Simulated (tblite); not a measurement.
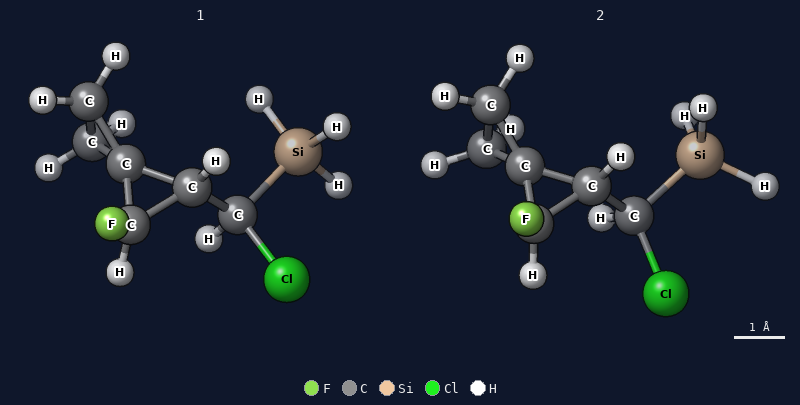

Two geometries of C6H10ClFSi, drawn at one scale. One is the start of a relaxation, the other its converged end. Style: ball-and-stick. Shown at a tilt.

Method: GFN2-xTB geometry optimisation, gas phase in tblite 0.8.0. 

Question: Which one is relaxed?

Answer: Structure 1 is the relaxed one. The atom that moves furthest after the best rigid fit is an H atom (1.16 Å). By element the largest moves are H 1.16 Å, Cl 0.72 Å, F 0.32 Å, C 0.21 Å, Si 0.12 Å. Some distances before and after: C–C 1.431 → 1.488 Å, C–H 1.134 → 1.080 Å, C–C 1.424 → 1.474 Å, H–Si 1.503 → 1.459 Å. Bond angles that change, for instance: C–C–H 112.4° → 120.7°, C–C–H 126.4° → 118.3°, C–C–H 110.7° → 118.4°. Among other motions, torsion angles change about C–Si by about 50°, C–C by about 25°. Over 137 geometry steps the energy falls by 0.843 eV.

Timing: the GFN2-xTB geometry optimisation behind this (19 atoms in its input) took 2.1 s (wall time) on one thread of Arm Neoverse N1, with a peak memory of 0.18 GiB. The host was shared with other jobs, which can slow a run.
